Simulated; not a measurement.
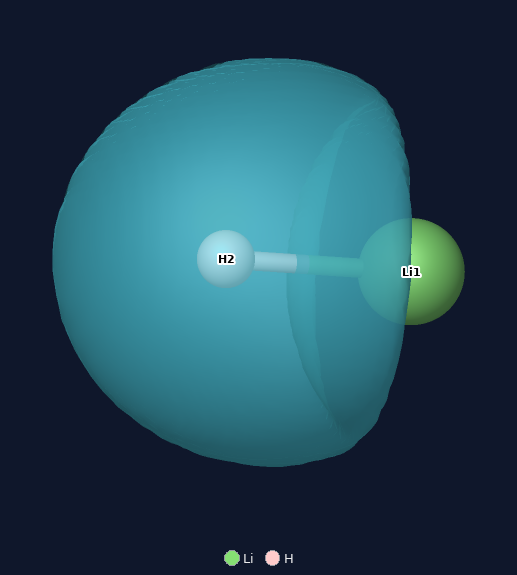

Figure 1: LiH (SMILES [LiH]). Isosurface of the ELF at 0.9 (cyan), seen from one side. Core shells and regions of very low density are left out.

Geometry: measured bond length.

All numbers below come from an electronic-structure code, isolated molecule in a Gaussian basis; Kohn-Sham density functional theory, functional PBE0-DH.

### Where are the electrons localised?

The ELF exceeds this value in one region around a hydrogen nucleus.

Values along some short contacts:
Li–H (1.60 Å): the ELF climbs to about 1 towards the hydrogen.

The run behind this (2 atoms in its input) took 0.34 s of wall time on one thread of Arm Neoverse V2. The host was shared with other jobs. The program was a development build.
